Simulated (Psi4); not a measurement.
**CH5Al (SMILES [CH3][AlH2]) at wB97X/def2-TZVP**

Aim: the vertical singlet–triplet gap of CH5Al at wB97X/def2-TZVP, from 2 runs. 

The calculation is run with Psi4 1.11.

### 1 The system as given

The species is CH5Al (7 atoms), meant as a singlet with charge 0. SMILES: `[CH3][AlH2]`. Geometry: relaxed at PBE0-D4/def2-TZVP.

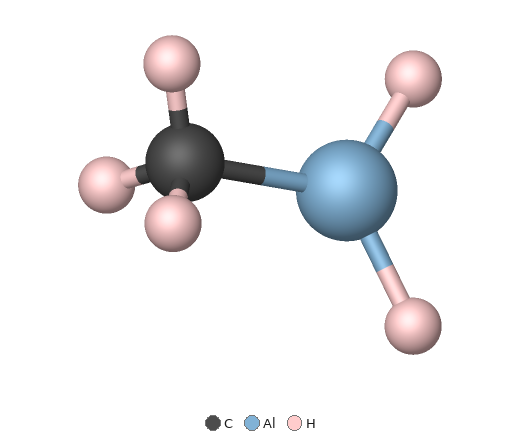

Viewed from a chosen angle; carbon dark grey, aluminium light blue, hydrogen pink.

### 2 Energy and forces at wB97X/def2-TZVP

Input file ch5al.json:

```json
{
  "schema_name": "qcschema_input",
  "schema_version": 1,
  "molecule": {
    "schema_name": "qcschema_molecule",
    "schema_version": 2,
    "symbols": ["C", "Al", "H", "H", "H", "H", "H"],
    "geometry": [-0.84754217, -1.31449349, -0.67179764, 1.06372684, 1.47077384, 0.80256669, -2.00896784, -2.30470998, 0.71960771, -2.14370532, -0.57901208, -2.11309175, 0.36547303, -2.69380459, -1.61684967, 0.03023562, 2.92775268, 3.21895948, 3.65624211, 2.36518122, -0.42594427],
    "molecular_charge": 0,
    "molecular_multiplicity": 1,
    "fix_symmetry": "c1",
    "fix_com": true,
    "fix_orientation": true
  },
  "driver": "gradient",
  "model": {
    "method": "wb97x",
    "basis": "def2-TZVP"
  },
  "keywords": {
    "puream": true,
    "e_convergence": 1e-09,
    "d_convergence": 1e-08,
    "scf_type": "pk",
    "dft_radial_points": 99,
    "dft_spherical_points": 590,
    "scf_properties": ["MAYER_INDICES", "MULLIKEN_CHARGES", "WIBERG_LOWDIN_INDICES"]
  }
}
```

Started as:

```console
$ psi4 --qcschema ch5al.json -n 1 --memory 1600MB
```

stdout:

```text
Psi4 1.11 release

gradient() will perform analytic gradient computation.

   => Loading Basis Set <=

    Name: DEF2-TZVP
    Role: ORBITAL
    Keyword: BASIS

         ---------------------------------------------------------
                                   SCF
                              RKS Reference
                        1 Threads,   1525 MiB Core
         ---------------------------------------------------------

  ==> Geometry <==

    Molecular point group: c1
    Full point group: C1

    Geometry (in Bohr), charge = 0, multiplicity = 1:

       Center              X                  Y                   Z               Mass
    ------------   -----------------  -----------------  -----------------  -----------------
         C           -0.847542170000    -1.314493490000    -0.671797640000    12.000000000000
         AL           1.063726840000     1.470773840000     0.802566690000    26.981538530000
         H           -2.008967840000    -2.304709980000     0.719607710000     1.007825032230
         H           -2.143705320000    -0.579012080000    -2.113091750000     1.007825032230
         H            0.365473030000    -2.693804590000    -1.616849670000     1.007825032230
         H            0.030235620000     2.927752680000     3.218959480000     1.007825032230
         H            3.656242110000     2.365181220000    -0.425944270000     1.007825032230

  Running in c1 symmetry.

  Rotational constants: A =      2.43454  B =      0.31726  C =      0.29603 [cm^-1]
  Rotational constants: A =  72985.53048  B =   9511.10876  C =   8874.88297 [MHz]
  Nuclear repulsion =   50.618451735648492

  Charge       = 0
  Multiplicity = 1
  Electrons    = 24
  Nalpha       = 12
  Nbeta        = 12

  ==> Algorithm <==

  SCF Algorithm Type is PK.
  DIIS enabled.
  MOM disabled.
  Fractional occupation disabled.
  Guess Type is SAD.
  Energy threshold   = 1.00e-09
  Density threshold  = 1.00e-08
  Integral threshold = 1.00e-12

  ==> Primary Basis <==

  Basis Set: DEF2-TZVP
    Blend: DEF2-TZVP
    Number of shells: 44
    Number of basis functions: 98
    Number of Cartesian functions: 108
    Spherical Harmonics?: true
    Max angular momentum: 3

  ==> DFT Potential <==

   => LibXC <=

    Version 7.1.2

   => Composite Functional: WB97X <=

    wB97X Hyb-GGA Exchange-Correlation Functional

    Deriv               =              1
    GGA                 =           TRUE
    Meta                =          FALSE

    Exchange Hybrid     =           TRUE
    MP2 Hybrid          =          FALSE

   => Exchange-Correlation Functionals <=

    1.0000   wB97X range-separated functional

   => Exact (HF) Exchange <=

    0.8423            HF,LR [omega = 0.3000]
    0.1577               HF

   => LibXC Density Thresholds  <==

    XC_HYB_GGA_XC_WB97X:  1.00E-14

   => Molecular Quadrature <=

    Radial Scheme          =       TREUTLER
    Pruning Scheme         =           NONE
    Nuclear Scheme         =       TREUTLER

    Blocking Scheme        =         OCTREE
    BS radius alpha        =              1
    Pruning alpha          =              1
    Radial Points          =             99
    Spherical Points       =            590
    Total Points           =         390617
    Total Blocks           =           2807
    Max Points             =            256
    Max Functions          =             97
    Weights Tolerance      =       1.00E-15

  ==> Integral Setup <==

  Using in-core PK algorithm.
   Calculation information:
      Number of atoms:                   7
      Number of AO shells:              44
      Number of primitives:             77
      Number of atomic orbitals:       108
      Number of basis functions:        98

      Integral cutoff                 1.00e-12
      Number of threads:                 1

  Performing in-core PK
  Using 35305578 doubles for integral storage.
  We computed 467912 shell quartets total.
  Whereas there are 490545 unique shell quartets.

  Computing range-separated integrals for PK
  We computed 467912 wK shell quartets total.
  Whereas there are 490545 wK unique shell quartets.

  ==> DiskJK: Disk-Based J/K Matrices <==

    J tasked:                  Yes
    K tasked:                  Yes
    wK tasked:                 Yes
    Omega:               3.000E-01
    Memory [MiB]:              703
    Schwarz Cutoff:          1E-12

  Cached 33.3% of DFT collocation blocks in 0.308 [GiB].

  Minimum eigenvalue in the overlap matrix is 1.6746888674E-03.
  Reciprocal condition number of the overlap matrix is 2.4048156871E-04.
    Using symmetric orthogonalization.

  ==> Pre-Iterations <==

  SCF Guess: Superposition of Atomic Densities via on-the-fly atomic UHF (no occupation information).

   -------------------------
    Irrep   Nso     Nmo
   -------------------------
     A         98      98
   -------------------------
    Total      98      98
   -------------------------

  ==> Iterations <==

                        Total Energy        Delta E     RMS |[F,P]|

   @RKS iter SAD:  -282.73875753036640   -2.82739e+02   0.00000e+00
   @RKS iter   1:  -283.37135765373125   -6.32600e-01   5.97536e-03 ADIIS/DIIS
   @RKS iter   2:  -283.44304086311604   -7.16832e-02   4.22415e-03 ADIIS/DIIS
   @RKS iter   3:  -283.52961482670980   -8.65740e-02   2.77544e-04 ADIIS/DIIS
   @RKS iter   4:  -283.53011842342369   -5.03597e-04   9.01421e-05 DIIS
   @RKS iter   5:  -283.53016825078578   -4.98274e-05   1.89134e-05 DIIS
   @RKS iter   6:  -283.53017234545024   -4.09466e-06   2.80051e-06 DIIS
   @RKS iter   7:  -283.53017250077511   -1.55325e-07   4.73987e-07 DIIS
   @RKS iter   8:  -283.53017250475227   -3.97716e-09   9.38603e-08 DIIS
   @RKS iter   9:  -283.53017250489734   -1.45064e-10   2.79835e-08 DIIS
   @RKS iter  10:  -283.53017250491462   -1.72804e-11   6.96378e-09 DIIS
  Energy and wave function converged.

  ==> Post-Iterations <==

   Electrons on quadrature grid:
      Ntotal   =   24.0000002237 ; deviation = 2.237e-07

    Orbital Energies [Eh]
    ---------------------

    Doubly Occupied:

       1A    -56.026004     2A    -10.228265     3A     -4.226744
       4A     -2.782592     5A     -2.772933     6A     -2.772074
       7A     -0.807604     8A     -0.515933     9A     -0.503737
      10A     -0.500419    11A     -0.394034    12A     -0.386645

    Virtual:

      13A      0.021896    14A      0.090442    15A      0.125391
      16A      0.155572    17A      0.178615    18A      0.182971
      19A      0.196749    20A      0.227347    21A      0.234402
      22A      0.271326    23A      0.282110    24A      0.285255
      25A      0.314229    26A      0.322214    27A      0.348056
      28A      0.349849    29A      0.401104    30A      0.415043
      31A      0.455516    32A      0.508692    33A      0.559851
      34A      0.562708    35A      0.596505    36A      0.597870
      37A      0.716290    38A      0.764450    39A      0.776726
      40A      0.815358    41A      0.830823    42A      0.858756
      43A      0.878598    44A      0.890471    45A      0.908759
      46A      0.926921    47A      0.989525    48A      1.002005
      49A      1.083555    50A      1.090461    51A      1.151011
      52A      1.218615    53A      1.227202    54A      1.259103
      55A      1.604794    56A      1.654330    57A      1.673810
      58A      1.683040    59A      1.842376    60A      1.860913
      61A      1.941972    62A      1.963935    63A      1.980665
      64A      2.011148    65A      2.115936    66A      2.138866
      67A      2.166280    68A      2.203183    69A      2.247896
      70A      2.262422    71A      2.334492    72A      2.380287
      73A      2.476824    74A      2.489691    75A      2.536461
      76A      2.596772    77A      2.690831    78A      2.714852
      79A      2.806528    80A      2.895760    81A      2.987088
      82A      3.239822    83A      3.251301    84A      3.281246
      85A      3.363387    86A      3.393931    87A      3.438438
      88A      3.633555    89A      3.664621    90A      3.668500
      91A      4.340392    92A      4.361708    93A      4.453902
      94A      7.719178    95A      9.294233    96A      9.383415
      97A      9.591811    98A     22.230392

    Final Occupation by Irrep:
              A
    DOCC [    12 ]
    NA   [    12 ]
    NB   [    12 ]

  @RKS Final Energy:  -283.53017250491462

   => Energetics <=

    Nuclear Repulsion Energy =             50.6184517356484918
    One-Electron Energy =                -491.8441698751503282
    Two-Electron Energy =                 176.4915275926565812
    DFT Exchange-Correlation Energy =     -18.7959819580693939
    Empirical Dispersion Energy =           0.0000000000000000
    VV10 Nonlocal Energy =                  0.0000000000000000
    Total Energy =                       -283.5301725049146739

Computation Completed

Properties will be evaluated at   0.000000,   0.000000,   0.000000 [a0]

Properties computed using the SCF density matrix

 Multipole Moments:

 ------------------------------------------------------------------------------------
     Multipole            Electronic (a.u.)      Nuclear  (a.u.)        Total (a.u.)
 ------------------------------------------------------------------------------------

 L = 1.  Multiply by 2.5417464519 to convert [e a0] to [Debye]
 Dipole X            :         -8.7916042            8.6424735           -0.1491307
 Dipole Y            :        -11.1736829           10.9485062           -0.2251767
 Dipole Z            :         -6.2989543            6.1852626           -0.1136917
 Magnitude           :                                                    0.2930364

 ------------------------------------------------------------------------------------
  Mulliken Charges: (a.u.)
   Center  Symbol    Alpha    Beta     Spin     Total
       1     C     3.30079  3.30079  0.00000 -0.60157
       2    AL     6.25434  6.25434  0.00000  0.49131
       3     H     0.43424  0.43424  0.00000  0.13152
       4     H     0.43685  0.43685  0.00000  0.12630
       5     H     0.43429  0.43429  0.00000  0.13141
       6     H     0.56972  0.56972  0.00000 -0.13944
       7     H     0.56976  0.56976  0.00000 -0.13953

   Total alpha = 12.00000, Total beta = 12.00000, Total charge = -0.00000

  Mayer Bond Indices:

  Irrep: 1 Size: 7 x 7

                 1                   2                   3                   4                   5

    1     0.00000000000000     0.95856924475413     0.95184104965923     0.94426644605806     0.95165579526811
    2     0.95856924475413     0.00000000000000     0.01482531175507     0.02851905643965     0.01517801838393
    3     0.95184104965923     0.01482531175507     0.00000000000000    -0.00173723496472    -0.00304286472594
    4     0.94426644605806     0.02851905643965    -0.00173723496472     0.00000000000000    -0.00170590844644
    5     0.95165579526811     0.01517801838393    -0.00304286472594    -0.00170590844644     0.00000000000000
    6     0.00621028674781     0.95230241530367    -0.00116881965742     0.00066041555465     0.00128638494661
    7     0.00620450691411     0.95232333043399     0.00129197605920     0.00061870115882    -0.00114761263549

                 6                   7

    1     0.00621028674781     0.00620450691411
    2     0.95230241530367     0.95232333043399
    3    -0.00116881965742     0.00129197605920
    4     0.00066041555465     0.00061870115882
    5     0.00128638494661    -0.00114761263549
    6     0.00000000000000     0.00998298519529
    7     0.00998298519529     0.00000000000000

  Atomic Valences:

 #  #
 Irrep: 1
      1:    3.818747329401461
      2:    2.921717377070430
      3:    0.962009418125423
      4:    0.970621475800022
      5:    0.962223812790781
      6:    0.969273668090607
      7:    0.969273887125923

  Wiberg Bond Indices using Orthogonal Lowdin Orbitals:

  Irrep: 1 Size: 7 x 7

                 1                   2                   3                   4                   5

    1     0.00000000000000     1.22089796019146     0.89594902014736     0.88541829709744     0.89563811854458
    2     1.22089796019146     0.00000000000000     0.10985787432657     0.11928399358858     0.11009984556700
    3     0.89594902014736     0.10985787432657     0.00000000000000     0.03060361233525     0.02953812628880
    4     0.88541829709744     0.11928399358858     0.03060361233525     0.00000000000000     0.03063138396083
    5     0.89563811854458     0.11009984556700     0.02953812628880     0.03063138396083     0.00000000000000
    6     0.03765799791351     0.95571657677637     0.00201662913484     0.00153704607140     0.00233831185631
    7     0.03772401969322     0.95563877304600     0.00236284394698     0.00153659482672     0.00200556409399

                 6                   7

    1     0.03765799791351     0.03772401969322
    2     0.95571657677637     0.95563877304600
    3     0.00201662913484     0.00236284394698
    4     0.00153704607140     0.00153659482672
    5     0.00233831185631     0.00200556409399
    6     0.00000000000000     0.01359564102099
    7     0.01359564102099     0.00000000000000

  Atomic Valences:

 #  #
 Irrep: 1
      1:    3.973285413587565
      2:    3.471495023495990
      3:    1.070328106179802
      4:    1.069010927880212
      5:    1.070251350311495
      6:    1.012862202773409
      7:    1.012863436627900

	total time  =         19 seconds =       0.32 minutes

         ------------------------------------------------------------
                                   SCF GRAD
         ------------------------------------------------------------

  ==> Geometry <==

    Molecular point group: c1
    Full point group: C1

    Geometry (in Bohr), charge = 0, multiplicity = 1:

       Center              X                  Y                   Z               Mass
    ------------   -----------------  -----------------  -----------------  -----------------
         C           -0.847542170000    -1.314493490000    -0.671797640000    12.000000000000
         AL           1.063726840000     1.470773840000     0.802566690000    26.981538530000
         H           -2.008967840000    -2.304709980000     0.719607710000     1.007825032230
         H           -2.143705320000    -0.579012080000    -2.113091750000     1.007825032230
         H            0.365473030000    -2.693804590000    -1.616849670000     1.007825032230
         H            0.030235620000     2.927752680000     3.218959480000     1.007825032230
         H            3.656242110000     2.365181220000    -0.425944270000     1.007825032230

  Nuclear repulsion =   50.618451735648492

  ==> Basis Set <==

  Basis Set: DEF2-TZVP
    Blend: DEF2-TZVP
    Number of shells: 44
    Number of basis functions: 98
    Number of Cartesian functions: 108
    Spherical Harmonics?: true
    Max angular momentum: 3

  ==> DirectJKGrad: Integral-Direct SCF Gradients <==

    Gradient:                    1
    J tasked:                  Yes
    K tasked:                  Yes
    wK tasked:                 Yes
    Omega:               3.000E-01
    Integrals threads:           1
    Schwarz Cutoff:          1E-12

  ==> DFT Potential <==

   => LibXC <=

    Version 7.1.2

   => Composite Functional: WB97X <=

    wB97X Hyb-GGA Exchange-Correlation Functional

    Deriv               =              1
    GGA                 =           TRUE
    Meta                =          FALSE

    Exchange Hybrid     =           TRUE
    MP2 Hybrid          =          FALSE

   => Exchange-Correlation Functionals <=

    1.0000   wB97X range-separated functional

   => Exact (HF) Exchange <=

    0.8423            HF,LR [omega = 0.3000]
    0.1577               HF

   => LibXC Density Thresholds  <==

    XC_HYB_GGA_XC_WB97X:  1.00E-14

   => Molecular Quadrature <=

    Radial Scheme          =       TREUTLER
    Pruning Scheme         =           NONE
    Nuclear Scheme         =       TREUTLER

    Blocking Scheme        =         OCTREE
    BS radius alpha        =              1
    Pruning alpha          =              1
    Radial Points          =             99
    Spherical Points       =            590
    Total Points           =         390617
    Total Blocks           =           2807
    Max Points             =            256
    Max Functions          =             97
    Weights Tolerance      =       1.00E-15

  -Total Gradient:
     Atom            X                  Y                   Z
    ------   -----------------  -----------------  -----------------
       1       -0.000312714395    -0.000731053562    -0.000111151203
       2       -0.000252488712    -0.000458626659    -0.000175738670
       3       -0.000352944346    -0.000163024205     0.000497955662
       4       -0.000442649261     0.000365130945    -0.000507325729
       5        0.000509475446    -0.000343445879    -0.000333891321
       6       -0.000547445797     0.000733173748     0.001210759678
       7        0.001305820739     0.000450424939    -0.000647292541

	total time  =          9 seconds =       0.15 minutes

    Psi4 run time: 0:00:27.97
```

The result, in JSON:

```text
{
 "driver": "gradient",
 "model": {
  "method": "wb97x",
  "basis": "def2-TZVP"
 },
 "success": true,
 "return_result": [-0.0003127143952912359, -0.0007310535620445313, -0.00011115120272350842, -0.00025248871150240987, -0.0004586266592813736, -0.0001757386696169521, -0.00035294434584962064, -0.00016302420463522316, 0.0004979556619512104, -0.0004426492614447719, 0.0003651309447728415, -0.0005073257287204203, 0.0005094754462976747, -0.0003434458787378025, -0.0003338913209726263, -0.0005474457972631311, 0.0007331737482523734, 0.0012107596776077464, 0.001305820738936883, 0.0004504249390539887, -0.0006472925411337219],
 "properties": {
  "calcinfo_nbasis": 98,
  "calcinfo_nmo": 98,
  "calcinfo_nalpha": 12,
  "calcinfo_nbeta": 12,
  "calcinfo_natom": 7,
  "nuclear_repulsion_energy": 50.61845173564849,
  "return_energy": -283.5301725049146,
  "return_gradient": [-0.0003127143952912359, -0.0007310535620445313, -0.00011115120272350842, -0.00025248871150240987, -0.0004586266592813736, -0.0001757386696169521, -0.00035294434584962064, -0.00016302420463522316, 0.0004979556619512104, -0.0004426492614447719, 0.0003651309447728415, -0.0005073257287204203, 0.0005094754462976747, -0.0003434458787378025, -0.0003338913209726263, -0.0005474457972631311, 0.0007331737482523734, 0.0012107596776077464, 0.001305820738936883, 0.0004504249390539887, -0.0006472925411337219],
  "scf_one_electron_energy": -491.8441698751503,
  "scf_two_electron_energy": 176.49152759265658,
  "scf_xc_energy": -18.795981958069394,
  "scf_dipole_moment": [-0.14913070252402072, -0.22517667567077382, -0.11369171466577299],
  "scf_total_energy": -283.5301725049146,
  "scf_total_gradient": [-0.0003127143952912359, -0.0007310535620445313, -0.00011115120272350842, -0.00025248871150240987, -0.0004586266592813736, -0.0001757386696169521, -0.00035294434584962064, -0.00016302420463522316, 0.0004979556619512104, -0.0004426492614447719, 0.0003651309447728415, -0.0005073257287204203, 0.0005094754462976747, -0.0003434458787378025, -0.0003338913209726263, -0.0005474457972631311, 0.0007331737482523734, 0.0012107596776077464, 0.001305820738936883, 0.0004504249390539887, -0.0006472925411337219],
  "scf_iterations": 10
 }
}
```

It took 30 s on 1 thread of Intel Xeon Platinum 8488C (Sapphire Rapids), shared host; peak memory 0.82 GiB.

[end of part 1 of 2]
